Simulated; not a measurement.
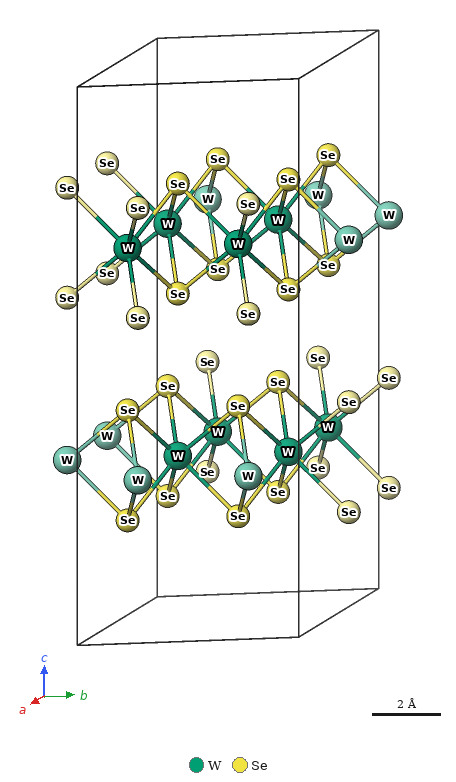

The input geometry (ball-and-stick view of the 2 × 2 repeat of the cell, with the vacuum cut short, seen slightly off an axis; neighbours outside the cell are drawn fainter). Near neighbours in the crystal (not all of them lie inside the picture): W has 6 Se at 2.53 Å; Se has 3 W at 2.53 Å.

## Run report: WSe$_{2}$, Wannier-function calculation

The run: Wannier-function calculation of WSe$_{2}$ (slab, 6 atoms in the cell). Method and program: maximally localised Wannier functions of r2SCAN bands, plane waves, PAW, no spin polarisation.

The geometry comes from this level: r2scan-rvv10. It belongs to a series of runs on one base structure; here: anion p.

## The input
```yaml
crystal:
  lattice:
    - [3.2992631167, 0.0, 0.0]
    - [-1.6496315583, 2.8572456729, 0.0]
    - [0.0, 0.0, 44.8155508752]
  atoms:
    - { symbol: W, position: [0.3333333333, 0.6666666667, 0.2389426884] }
    - { symbol: Se, position: [0.6666666667, 0.3333333333, 0.2761149577] }
    - { symbol: Se, position: [0.6666666667, 0.3333333333, 0.2018039641] }
    - { symbol: W, position: [0.6666666667, 0.3333333333, 0.3858404383] }
    - { symbol: Se, position: [0.3333333333, 0.6666666667, 0.4229791626] }
    - { symbol: Se, position: [0.3333333333, 0.6666666667, 0.348668169] }
  periodic: [true, true, false]
kpoints:
  mp_grid: { grid: [9, 9, 1] }
  band_path:
    path:
      - [0, 0, 0]
      - [0.5, 0, 0]
      - [0.3333333333333, 0.3333333333333, 0]
      - [0, 0, 0]
    npoints: 10
hamiltonian:
  xc: r2scan
scf:
  occupations: { method: fixed }
  n_extra_bands: 6
output:
  forces: false
  stress: false
  eigenvalues: true
  wannier:
    kmesh: [6, 6, 1]
    projections: [{ species: Se, l: p, shell: 4 }]
    minimise: true
    write_hr: true
    conv_tol: 1.0e-08
    max_iter: 3000
```

## File wannier.win
```
! dft wannier90 interface
! projections by site (counted from 0) and shell: 1 4P, 2 4P, 4 4P, 5 4P
! states of the run's bands (counted from 1): combinations of 33-54
! their least projectability: 0.6582
num_bands = 12
num_wann  = 12
num_iter  = 2000
conv_tol = 1e-8
conv_window = 5
guiding_centres = true
write_hr = true

begin unit_cell_cart
Ang
       3.2992631167397084  -2.8867513181721433e-11                      0.0
      -1.6496315583448542       2.8572456728800453                      0.0
                      0.0                      0.0            44.8155508752
end unit_cell_cart

begin atoms_frac
W         0.3333333333333333       0.6666666666666666             0.2389426884
Se        0.6666666666666666       0.3333333333333333             0.2761149577
Se        0.6666666666666666       0.3333333333333333             0.2018039641
W         0.6666666666666666       0.3333333333333333             0.3858404383
Se        0.3333333333333333       0.6666666666666666             0.4229791626
Se        0.3333333333333333       0.6666666666666666              0.348668169
end atoms_frac

mp_grid = 6 6 1
```

Run as:
```bash
dft run input.yaml --threads 4 --pin off --max-ram 5529MiB --backend cpu --events-out ev --progress --plain --runs-dir out
```

## Log
```
scf.n_extra_bands = 6 over 46 filled bands (N_el = 92.0): the run solves 52 bands
Engine: dft, aarch64-unknown-linux-gnu
Pseudopotentials: kind: paw
Pseudopotential: W, paw, valence charge 14, recommended cutoff 500 eV (meta_gga), W.paw
Pseudopotential: Se, paw, valence charge 16, recommended cutoff 500 eV (meta_gga), Se.paw
Functional definition: r2SCAN
  parameter k0 = 0.174
  parameter k1 = 0.065
  parameter a1 = 4.9479
  exchange = r2scan_x(k0 = k0, k1 = k1, a1 = a1)
  correlation = r2scan_c
Crystal: 6 atoms, lattice volume = 422.467 Å³
Basis set: ecut = 500 eV, 10555 PW (Γ), exchange–correlation on 100×100×1440 points (64 copies of the dense FFT grid, shifted against one another)
Bands: 52, of which v1, the nominal top of the filled ones, is band 46 counted from 1 (45 counted from 0)
Symmetry: 12 space group operations
Space group: P-3m1 (ITA 164), of the structure as read, at distance tolerance 7.5e-5 Å
k-points: 12 of 81
Non-local potential: W, projectors of the file, l = 0: 3, l = 1: 2, l = 2: 2, l = 3: 1
Non-local potential: Se, projectors of the file, l = 0: 2, l = 1: 2, l = 2: 3, l = 3: 1
PAW form: soft (Blöchl's): semilocal exchange-correlation on the pseudo side does not see the compensation charge
PAW frozen core: W, regenerated for the run's functional (the file was generated under x = pbe(κ = 0.804, μ = 0.2195149727645171), c = pbe(β = 0.06672455060314922))
PAW frozen core: Se, regenerated for the run's functional (the file was generated under x = pbe(κ = 0.804, μ = 0.2195149727645171), c = pbe(β = 0.06672455060314922))
PAW one-centre angular grid: W, 590 points (default); XC on 160 Gauss nodes
PAW one-centre angular grid: Se, 590 points (default); XC on 160 Gauss nodes
Initial density: superposition of atomic densities (neutral atoms: chi_scale 0, normalization atom), corrected by the library's trained network
Initial wavefunctions: pseudopotential atomic-orbital guess
Functional: x = r2scan, c = r2scan; τ floored in thin density (d = 2e-4 eV/Å³)
SCF iter   1: F=—  HF=-42710.585456 eV  |F-HF|=—  |Δ(HF+E_count)|=         —  Δρ=3.11e-3  dr2=6.29e-2  dr2_τ=8.95e-2  ethr=1.77e-3  ⟨swp⟩=6.8  Hψ=2621  notcnv=0  defer=41
preconditioner: auto → Resta (q_TF=auto, 2.116 Å⁻¹)  ε∞=2.7  [insulator: Δε(μ)=1.604 eV  Ē_g=8.392 eV  n_scr=30 (ndim 8)  ℏωp=10.8 eV  f_vac=0.700  ε∞_Penn≈2.7  vacuum switching on, ρ_ref=5.1e-3 e/Å³]
SCF iter   2: F=—  HF=-42710.713991 eV  |F-HF|=—  |Δ(HF+E_count)|=   1.29e-1  Δρ=2.21e-3  dr2=5.29e-2  dr2_τ=1.94e-3  ethr=6.84e-5  ⟨swp⟩=4.3  Hψ=1598  notcnv=0  defer=48
SCF iter   3: F=—  HF=-42710.714816 eV  |F-HF|=—  |Δ(HF+E_count)|=   8.26e-4  Δρ=1.50e-3  dr2=1.16e-2  dr2_τ=3.96e-4  ethr=5.75e-5  ⟨swp⟩=3.6  Hψ=994  notcnv=0  defer=48
SCF iter   4: F=—  HF=-42710.718537 eV  |F-HF|=—  |Δ(HF+E_count)|=   3.72e-3  Δρ=6.90e-4  dr2=1.62e-3  dr2_τ=8.14e-5  ethr=1.26e-5  ⟨swp⟩=3.6  Hψ=1043  notcnv=0  defer=48
SCF iter   5: F=—  HF=-42710.719719 eV  |F-HF|=—  |Δ(HF+E_count)|=   1.18e-3  Δρ=2.35e-4  dr2=4.99e-4  dr2_τ=6.46e-5  ethr=1.77e-6  ⟨swp⟩=4.0  Hψ=1229  notcnv=0  defer=48
SCF iter   6: F=—  HF=-42710.719749 eV  |F-HF|=—  |Δ(HF+E_count)|=   3.01e-5  Δρ=8.55e-5  dr2=7.84e-5  dr2_τ=5.89e-7  ethr=5.42e-7  ⟨swp⟩=2.9  Hψ=839  notcnv=0  defer=47
SCF iter   7: F=—  HF=-42710.719805 eV  |F-HF|=—  |Δ(HF+E_count)|=   5.53e-5  Δρ=2.40e-5  dr2=3.32e-6  dr2_τ=1.97e-7  ethr=8.53e-8  ⟨swp⟩=3.3  Hψ=1176  notcnv=0  defer=45
SCF iter   8: F=—  HF=-42710.719807 eV  |F-HF|=—  |Δ(HF+E_count)|=   2.37e-6  Δρ=1.10e-5  dr2=1.09e-6  dr2_τ=1.28e-8  ethr=3.60e-9  ⟨swp⟩=3.5  Hψ=1148  notcnv=0  defer=45
SCF iter   9: F=-42710.719807 eV  HF=-42710.719807 eV  |F-HF|=1.08e-8  |Δ(HF+E_count)|=   5.23e-7  Δρ=1.97e-6  dr2=4.05e-8  dr2_τ=6.24e-10  ethr=1.09e-10  ⟨swp⟩=15.3  Hψ=3312  notcnv=0
SCF 1 converged in 9 iterations: F = -42710.719807 eV  dr2 = 4.05e-8
  greatest PAW one-centre occupation: 1.000 electrons in one spin orbital (limit 2), on the Se atom at site 4 (counted from 0), in its partial waves of l = 2
```

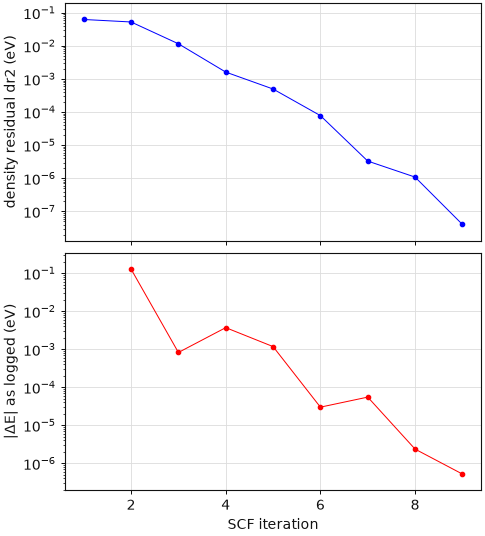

Convergence of the self-consistent field: density residual dr2 and size of the energy change against the SCF iteration. The residual falls at every step.

```
NSCF: frozen V_eff on 31 k-points
NSCF: frozen V_eff on 10 k-points
the Wannier pass solved 10 of the 36 points of its mesh, and has the states at the others by symmetry: states obtained by the crystal's operations at points that were solved too leave a residual of 2.62e-12 eV (read by the count's bands and the next), within 6.67e-6 eV
NSCF: frozen V_eff on 10 k-points
the Wannier pass solved 10 of the 36 points of its mesh, and has the states at the others by symmetry: states obtained by the crystal's operations at points that were solved too leave a residual of 2.62e-12 eV (read by the count's bands and the next), within 6.67e-6 eV
SCF converged after 9 iterations
Free energy (F): -42710.719807 eV
Harris-Foulkes:  -42710.719807 eV  (|F-HF|=1.08e-8)
Internal energy: -42710.719807 eV  (E = F + TS)
E sigma→0 (E₀):  -42710.719807 eV
Fermi energy:    -5.190727 eV
--- Per-component energies (eV) ---
  E_band       = -3400.663788
  E_kinetic    = 1380.899089
  E_local      = -584619.166462  (includes V_loc(G=0)·N_el)
  E_nonlocal   = -2376.619147
  E_hartree    = 291276.339481
  E_xc         = -893.027965
  E_vxc        = -945.386090  (∫ρ·V_xc dr)
  E_paw        = -24887.436539  (= ΣΔE_a)
  E_vpaw       = 559.256242  (= ΣTr[D̂ρ^β])
  E_aug_tail   = -0.000954  (compensation charges beyond the density's cutoff)
  E_vtau       = 47.776707  (kinetic-family band-sum trace: ∫τ·v_τ [+ j·A + Jᵃ·Aᵃ] dr)
  E_ewald      = 277416.527669
  E_core_change = -8.234979  (= ΣΔE_core)
  E_smearing   = -0.000000  (= −TS)
  E_closure    = 0.000000  (closes the sum)
  Σ components = -42710.719807   (vs F -42710.719807, Δ=0.00e0)
--- Band table (eV; the first three rows and the last of 12) ---
  k-point 0: bands = ["-81.2134", "-81.2134", "-53.7024", "-53.7024", "-53.7024", "-53.7024", "-53.6974", "-53.6974", "-53.6974", "-53.6974", "-53.6716", "-53.6716", "-53.6714", "-53.6714", "-53.6633", "-53.6633", "-53.6633", "-53.6633", "-53.6576", "-53.6573", "-53.6478", "-53.6477", "-44.8498", "-44.8498", "-44.7288", "-44.7288", "-44.7288", "-44.7288", "-20.8133", "-20.7101", "-19.4837", "-19.3114", "-12.0531", "-11.5556", "-8.1225", "-7.8415", "-7.8415", "-7.8341", "-7.8341", "-7.0478", "-6.6697", "-6.6697", "-6.6472", "-6.6472", "-5.7875", "-5.1907", "-2.2089", "-2.2089", "-2.1807", "-2.1807", "-2.0549", "-2.0549"]
  k-point 1: bands = ["-81.2121", "-81.2121", "-53.7024", "-53.7024", "-53.7018", "-53.7018", "-53.6974", "-53.6974", "-53.6968", "-53.6968", "-53.6718", "-53.6717", "-53.6716", "-53.6715", "-53.6635", "-53.6635", "-53.6634", "-53.6634", "-53.6573", "-53.6571", "-53.6475", "-53.6475", "-44.8437", "-44.8437", "-44.7579", "-44.7579", "-44.7355", "-44.7355", "-20.6215", "-20.5189", "-19.3853", "-19.2209", "-11.8135", "-11.3171", "-8.4030", "-8.3827", "-8.3671", "-7.6981", "-7.6637", "-7.6510", "-6.9801", "-6.9531", "-6.7135", "-6.4515", "-5.8232", "-5.4068", "-2.6599", "-2.5378", "-2.4810", "-2.3839", "-2.3121", "-2.2053"]
  k-point 2: bands = ["-81.2088", "-81.2088", "-53.7024", "-53.7024", "-53.7004", "-53.7004", "-53.6975", "-53.6975", "-53.6954", "-53.6954", "-53.6723", "-53.6721", "-53.6719", "-53.6717", "-53.6641", "-53.6641", "-53.6636", "-53.6636", "-53.6566", "-53.6564", "-53.6468", "-53.6468", "-44.8308", "-44.8308", "-44.8281", "-44.8281", "-44.7524", "-44.7524", "-20.0921", "-19.9933", "-19.1153", "-18.9748", "-11.2047", "-10.7341", "-9.5471", "-9.4908", "-9.0673", "-8.7066", "-7.6095", "-7.5753", "-7.2088", "-7.1799", "-7.1121", "-6.7513", "-6.1509", "-6.0720", "-3.3035", "-2.9245", "-2.7359", "-2.6269", "-2.4537", "-2.1194"]
  k-point 11: bands = ["-81.2008", "-81.2008", "-53.7003", "-53.7003", "-53.6992", "-53.6992", "-53.6950", "-53.6950", "-53.6942", "-53.6942", "-53.6735", "-53.6732", "-53.6726", "-53.6726", "-53.6650", "-53.6650", "-53.6644", "-53.6644", "-53.6549", "-53.6549", "-53.6451", "-53.6451", "-44.9125", "-44.9125", "-44.8842", "-44.8842", "-44.7905", "-44.7905", "-18.3812", "-18.3812", "-18.2471", "-18.2471", "-10.9721", "-10.8898", "-10.8304", "-10.8304", "-9.9277", "-9.8140", "-9.3249", "-9.3249", "-8.7608", "-8.7608", "-7.7861", "-7.7861", "-5.3741", "-5.2717", "-3.6120", "-3.6120", "-2.5324", "-1.9884", "-1.6016", "-1.6016"]
Wannier search: line search 1 of at most 3000: gauge-dependent spread (as the search counts it) 0.7975509 Å², largest recent change 1.4e-1 Å² and fall left 5.5e-5 Å² against conv_tol 1.0e-8 Å², 0 stops escaped
WARN: [file] a band of the set crosses the run's gap, since the projections lie in filled bands at some points and in empty ones at others. For the bands on one side, type output.wannier.disentanglement.window
WARN: [file] 14 periodic images of 14 elements of H(R) lie 4.88e-4 to 1.95e-3 Å beyond their element's nearest image, near the 9.77e-4 Å window within which an element is shared among its images; whether they share it moves the interpolated H(k) by 1.1e-2 eV (Frobenius norm, root mean square over the Brillouin zone); at the model's own mesh points H(k) does not change
```

## File wannier.spreads.toml
```
omega_i_ang2 = 29.894652823021204
omega_d_ang2 = 0.04930670033088597
omega_od_ang2 = 0.7476937134321101
omega_total_ang2 = 30.6916532367842
least_projectability = 0.6582194048216778
b_vectors_match_mmn = true
n_iter = 65
converged = true
rejected_fitted_steps = 3

[[wannier]]
r = [0.02327142161948602, 1.94015336713171, 15.897228615441314]
spread = 2.537041258906072

[[wannier]]
r = [1.671812021740081, 0.9161459371590668, 12.102782005218911]
spread = 2.5371791969303104

[[wannier]]
r = [1.6230887259795832, 0.9869196998898077, 12.102826901508339]
spread = 2.5375142957713592

[[wannier]]
r = [-0.027713694798958115, 1.8709998491071402, 15.89716341853953]
spread = 2.537649815971747

[[wannier]]
r = [-0.02350255473401556, 1.9392431223559101, 18.67281962947545]
spread = 2.539296608184202

[[wannier]]
r = [1.6277606050999496, 0.9165954258053904, 9.327171191424831]
spread = 2.5394988444132878

[[wannier]]
r = [1.6754947440922066, 0.9865883691015132, 9.327153731638875]
spread = 2.5398306006012206

[[wannier]]
r = [0.02760327322368857, 1.8716850753776981, 18.672854174297523]
spread = 2.5400307604718932

[[wannier]]
r = [1.646878261397037, 0.9535798385857784, 9.220626760988964]
spread = 2.587971816747327

[[wannier]]
r = [-0.0028214915707643934, 1.9039240697569562, 18.77937450049026]
spread = 2.587974018256034

[[wannier]]
r = [1.6527173873353402, 0.953696060448072, 12.21660763909387]
spread = 2.6038318710621127

[[wannier]]
r = [0.003137593123230604, 1.9037407013744072, 15.783391438198128]
spread = 2.603834149469293

[[curvature_check]]
after_line_search = 9
omega_tilde_before_ang2 = 0.7970444213125035
krylov_steps = 42
lowest_ritz_value_ang2 = -0.00029263750493033013
residual_ang2 = 2.9989007298331368e-18
settled = true
first_negative_step = 5
curvature_along_ang2 = -0.0002801225838725372
angle_rad = 0.09143512459410454
omega_tilde_after_ang2 = 0.7970429041412458
outcome = "escaped"

[[curvature_check]]
after_line_search = 65
omega_tilde_before_ang2 = 0.7970004137629961
krylov_steps = 36
lowest_ritz_value_ang2 = 0.00013264715991454973
residual_ang2 = 8.568194121232769e-13
settled = true
outcome = "no-negative-curvature"
```

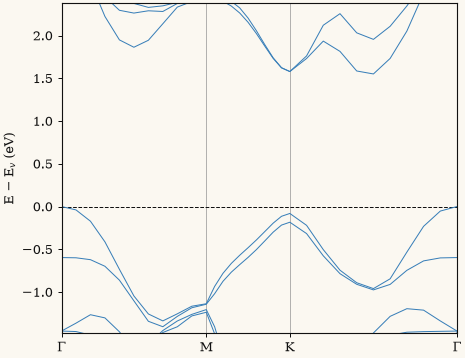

Band structure along Γ–M–K–Γ, with energies from the valence-band top. There is a gap of 1.55 eV on this path, indirect, from Γ to between K and Γ.

## Summary

- outcome: converged
- electrons treated: 92
- free energy: −42710.7198 eV
- total spread of the Wannier functions: 30.692 Å²
- Fermi energy: −5.191 eV
- gap on the k-point mesh: 1.58 eV
- hardware: 4 threads of Arm Neoverse N1, 16 GiB of memory available, shared host
- wall time: 89 s (CPU time 5.9 min)
- peak memory: 1.8 GiB

Spin–orbit coupling is left out, which matters for W.
